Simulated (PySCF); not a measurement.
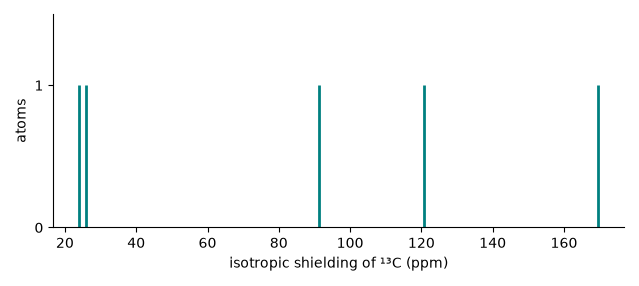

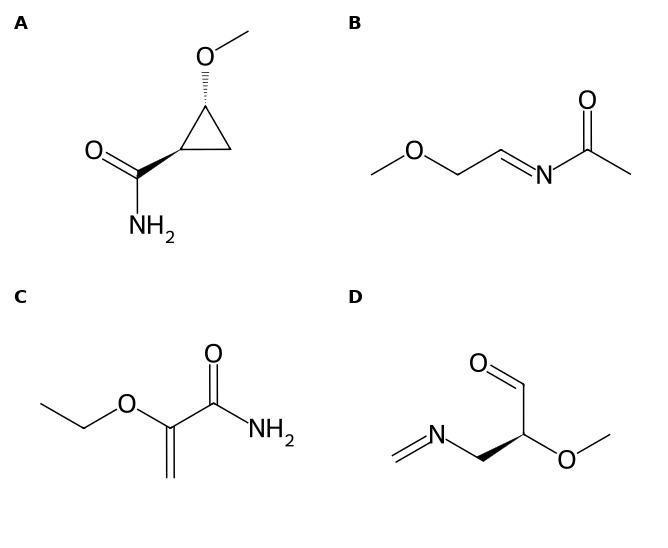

The sticks are computed shieldings of one of the molecules, for one fixed geometry (GFN2-xTB) with near-equal lines merged to their mean. Low shielding means a high chemical shift. Method: GIAO PBE0/pcSseg-1 NMR shielding, non-relativistic, gas phase (PySCF 2.14.0).

> Which molecule gives this pattern?

C, `C=C(OCC)C(N)=O`. Its 5 C atoms give lines at 24.0, 25.8, 91.3, 120.7, 169.6 ppm.

Time and hardware: 4 timed runs behind this (PBE0/pcSseg-1 NMR shielding; inputs of 17 atoms) took 24 to 39 s of wall time each, on one thread of Arm Neoverse V1 or Arm Neoverse V2. The hosts were shared, so the times are rough.
